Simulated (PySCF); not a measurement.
# Run report: C₆H₁₁O (charge −1), NMR shielding calculation

- system: C₆H₁₁O, charge −1
- method: GIAO PBE0/pcSseg-1 NMR shielding, non-relativistic, gas phase (PySCF 2.14.0)

The geometry comes from this level: GFN2-xTB. Figures and captions count atoms from 1; the log counts them from 0 in places.

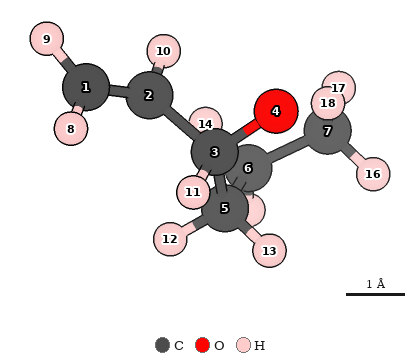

Figure 1. The structure as given in the input (ball-and-stick view, seen at a tilt; atoms are numbered from 1 in the order of the input). Bond lengths as drawn: C–C 1.33 to 1.59 Å, C–H 1.08 to 1.14 Å and C–O 1.32 Å.

### Results in brief

| quantity | value |
| --- | --- |
| outcome | converged |
| total energy | −310.037744 hartree |
| HOMO | 0.09 eV |
| LUMO | 5.12 eV |
| isotropic shielding, C | 22.1 to 170.5 ppm |
| isotropic shielding, O | 168.3 ppm |
| isotropic shielding, H | 25.1 to 31.7 ppm |
| hardware | 1 CPU thread, shared host |
| wall time | 15 s |
| peak memory | 0.81 GiB |

The highest filled orbital lies above zero: either the extra electron isn't bound at this level, or the self-interaction error of the functional lifts the level.

### Input
```
{"job": {"xc": "PBE0", "basis": "pcSseg-1", "kind": "nmr", "pop": false}, "charge": -1, "multiplicity": 1}
C      2.853552    -0.110052     0.722998
C      1.527321    -0.088146     0.722979
C      0.656905     0.883013    -0.058545
O      0.065737     1.679620     0.817276
C     -0.291754     0.083320    -1.045470
C     -1.286728    -0.843469    -0.353651
C     -2.252432    -0.036995     0.506421
H      3.427527     0.461634     0.007598
H      3.436586    -0.677663     1.440769
H      0.991004    -0.644871     1.483148
H      1.353435     1.440231    -0.770920
H      0.343412    -0.497188    -1.726784
H     -0.845589     0.818674    -1.637187
H     -0.738565    -1.549285     0.275597
H     -1.834212    -1.438319    -1.103511
H     -2.990906     0.469142    -0.115633
H     -2.776341    -0.665013     1.228887
H     -1.647713     0.721687     1.016636
```

The first line tells a small driver script what to run in PySCF; the rest is the geometry in Å.

Launch command:
```bash
OMP_NUM_THREADS=1 python <driver script> task.json out
```

### What the program printed
```
coarse grid: 14424 points
cycle   1  E = -309.7455925151  dE =  7.227e-01  |g| = 1.012e+00  |ddm| = 3.608e+00
cycle   2  E = -306.1344667229  dE =  3.611e+00  |g| = 3.197e+00  |ddm| = 1.320e+01
cycle   3  E = -309.9025722731  dE = -3.768e+00  |g| = 5.369e-01  |ddm| = 1.307e+01
cycle   4  E = -309.9735360883  dE = -7.096e-02  |g| = 1.863e-01  |ddm| = 8.017e-01
cycle   5  E = -309.9822070364  dE = -8.671e-03  |g| = 3.985e-02  |ddm| = 2.518e-01
cycle   6  E = -309.9824660211  dE = -2.590e-04  |g| = 2.185e-02  |ddm| = 5.596e-02
cycle   7  E = -309.9825797425  dE = -1.137e-04  |g| = 5.434e-03  |ddm| = 2.188e-02
cycle   8  E = -309.9825855663  dE = -5.824e-06  |g| = 1.850e-03  |ddm| = 6.008e-03
final grid: 137552 points
cycle   9  E = -310.0377140741  dE = -3.734e-05  |g| = 1.169e-02  |ddm| = 3.648e-02
cycle  10  E = -310.0376550399  dE =  5.903e-05  |g| = 2.066e-02  |ddm| = 3.528e-02
cycle  11  E = -310.0377422340  dE = -8.719e-05  |g| = 2.726e-03  |ddm| = 2.816e-02
cycle  12  E = -310.0377438619  dE = -1.628e-06  |g| = 2.349e-04  |ddm| = 3.908e-03
cycle  13  E = -310.0377438737  dE = -1.176e-08  |g| = 8.612e-05  |ddm| = 4.097e-04
cycle  14  E = -310.0377438753  dE = -1.570e-09  |g| = 3.254e-05  |ddm| = 1.149e-04
cycle  15  E = -310.0377438755  dE = -2.640e-10  |g| = 9.009e-06  |ddm| = 4.010e-05
```

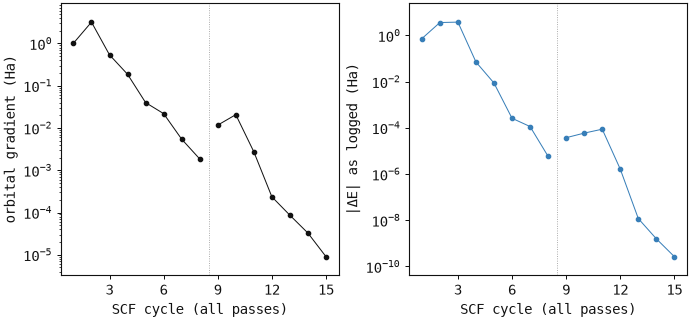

Figure 2. Convergence of the self-consistent field: orbital gradient and size of the energy change against the SCF cycle. The dotted line marks the change from a coarse to the final integration grid. The first 8 cycles use a coarse grid, the final grid takes over at cycle 9, and the field converges after 15 cycles in all.

```
converged SCF energy = -310.0377438755

GIAO shielding tensors (ppm)
atom      isotropic    diamagn.    paramagn.     s11        s22        s33       span
  0 C       91.219     252.569    -161.350     -2.771    116.714    159.714    162.485
  1 C       22.104     256.542    -234.438   -114.852     36.889    144.275    259.126
  2 C       91.163     231.990    -140.827     68.230     80.210    125.049     56.819
  3 O      168.259     399.336    -231.077     -6.317    248.357    262.738    269.054
  4 C      139.700     249.617    -109.917    119.999    144.903    154.198     34.199
  5 C      160.180     245.689     -85.510    149.698    161.072    169.769     20.072
  6 C      170.542     247.038     -76.496    159.306    170.309    182.011     22.705
  7 H       27.336      32.037      -4.700     24.686     25.758     31.565      6.878
  8 H       27.579      29.950      -2.371     25.119     25.815     31.802      6.683
  9 H       25.083      33.173      -8.089     18.794     26.300     30.156     11.363
 10 H       25.529      29.786      -4.258     21.625     24.382     30.579      8.954
 11 H       30.577      32.700      -2.123     28.125     29.498     34.107      5.982
 12 H       30.478      32.665      -2.186     26.829     29.925     34.681      7.852
 13 H       29.859      32.125      -2.266     26.732     29.461     33.384      6.652
 14 H       30.301      30.638      -0.336     25.119     29.065     36.720     11.601
 15 H       31.626      30.330       1.296     28.114     29.715     37.049      8.935
 16 H       31.713      29.815       1.898     27.379     29.613     38.147     10.768
 17 H       25.164      28.183      -3.018     15.349     24.784     35.360     20.011
```

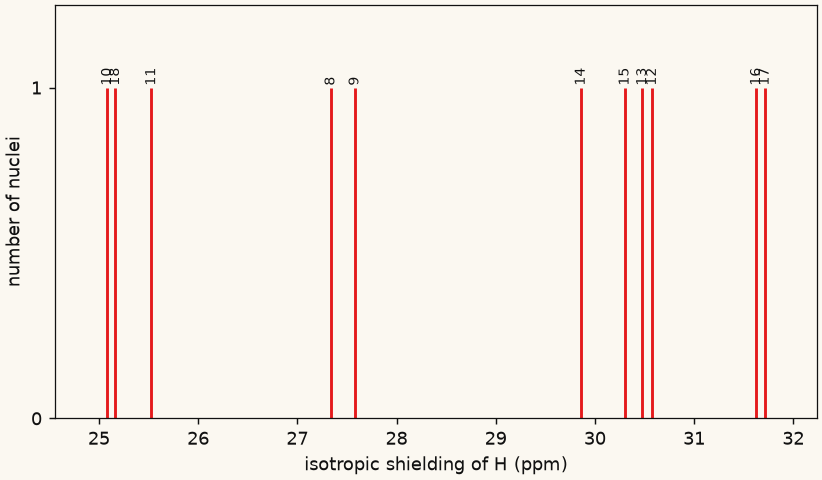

Figure 3. Isotropic shieldings of the hydrogen nuclei in this fixed geometry, labelled by atom number; shielding grows to the right, so chemical shift grows to the left. The least shielded is H10 (25.1 ppm), the most shielded H17 (31.7 ppm).

Hardware used: one thread of Intel Xeon 6975P-C. The machine was shared with other jobs.
